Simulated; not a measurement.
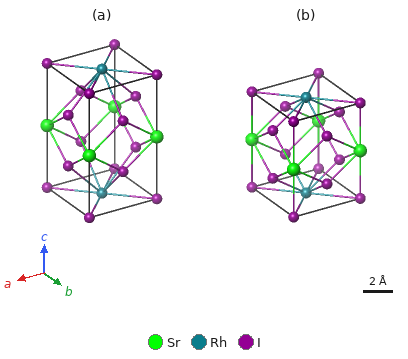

The structure of solid SrRhI$_{5}$ (built on the SiSnPd5-123 type type) before (left) and after (right) a relaxation, at one scale.

A ball-and-stick model of the cell of the calculation, seen from a free direction.

Level of theory: DFT, PBEsol, plane waves, PAW. Set-up: plane-wave cutoff 420 eV; k-point mesh 4 × 4 × 2; occupations fermi dirac; smearing width 0.03 eV; no spin polarisation; cell and atoms relaxed; force threshold 0.01 eV/Å; at most 120 steps.

**What changed between the two?**

The largest moves relative to the cell, 0.34 Å, are those of I atoms. Rh and Sr stay in place. Cell: a = b 5.596 → 5.524 Å (−1.3 %), c 9.750 → 7.502 Å (−23.1 %). Volume −25.0 %. Some distances before and after: I–Sr 4.875 → 3.751 Å, I–Rh 4.014 → 3.338 Å, I–I 4.014 → 3.338 Å, I–Sr 3.437 → 3.339 Å. New near contacts form, among them: I–Sr (4.87 → 3.75 Å). Among the angles between lasting bonds that change: Sr–I–Sr 109.0° → 111.6°. The space group stays P4/mmm (No. 123). The energy falls by 1.824 eV per cell of the calculation in 8 accepted moves (10 points after the start). The largest force component goes from 0.13 to 0.00034 eV/Å. Pressure: −3.55 GPa at the start and 0.00 GPa at the end. At 2 points the geometry stayed and the basis and grid were re-selected for the new cell (energy shift of 5.4 meV per cell of the calculation at most each time).

The PBEsol relaxation behind this (7 atoms in its input) took 49 s of wall time on 4 threads of Arm Neoverse V1, with a peak memory of 0.87 GiB. The command was `dft run input.yaml --threads 4 --pin off --max-ram 4608MiB --backend cpu --events-out ev --progress --plain --runs-dir out`. The host was shared, and the program was a development build.
